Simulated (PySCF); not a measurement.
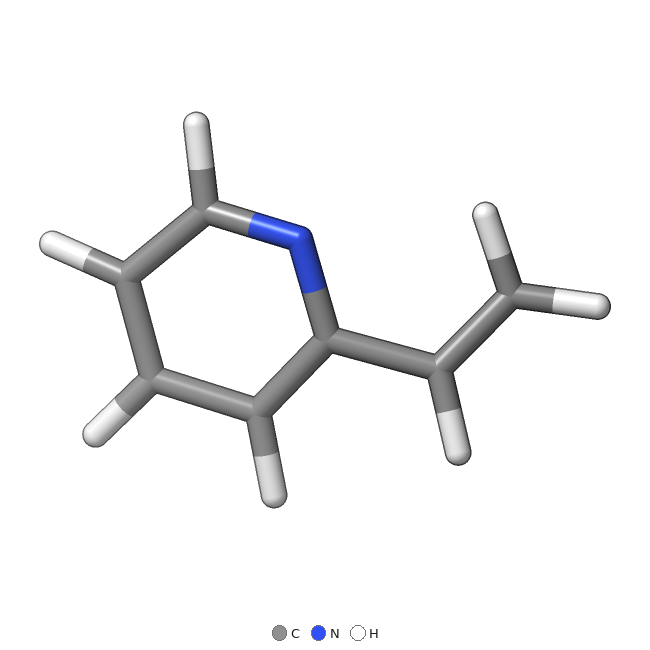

Geometry: a frame of a GFN2-xTB molecular-dynamics simulation, not a minimum.

Question: Count the atoms of each element.

Answer: C7H7N, 15 atoms: 7 carbon, 7 hydrogen and 1 nitrogen.

Question: Give a SMILES string for it.

Answer: C=Cc1ccccn1

Question: Name functional groups in it.

Answer: Among them: alkene.

Question: How many bonds of each kind are drawn?

Answer: 7 C–H, 6 C–C, 2 C–N.

Question: Does it have rings?

Answer: Independent rings (smallest set): 1 of 6 members, 1 of them aromatic.

The PBE0/pcSseg-1 NMR shielding run behind this (15 atoms in its input) took 62 s on one thread (processor not recorded).
